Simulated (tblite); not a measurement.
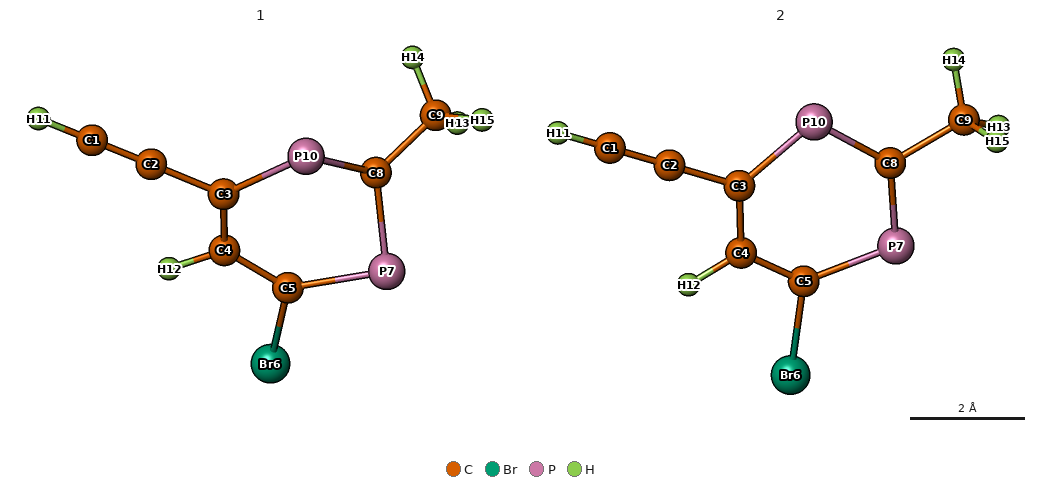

Two geometries of C₇H₅BrP₂, drawn at one scale. One is the start of a relaxation, the other its converged end. The picture is a ball-and-stick view, seen at a tilt.

All numbers below come from GFN2-xTB geometry optimisation, gas phase in tblite. 

> Which geometry has the lower energy?

Structure 2 is the relaxed one. The energy falls by 32.1 kcal/mol in 62 geometry steps. P10 moves most after the best rigid fit: 1.01 Å. By element the largest moves are P 1.01 Å, H 0.48 Å, Br 0.38 Å, C 0.34 Å. Near-neighbour distances that change, for instance: C8–P10 1.844 → 1.741 Å, C5–P7 1.833 → 1.744 Å, C3–P10 1.821 → 1.755 Å, C4–C5 1.413 → 1.375 Å. Among the angles between lasting bonds that change: P7–C8–P10 116.2° → 130.8°, C9–C8–P10 121.1° → 114.6°, C3–P10–C8 97.3° → 103.5°. Groups turn about C8–P10 by about 50°, P7–C8 by about 50°, C3–P10 by about 25°.
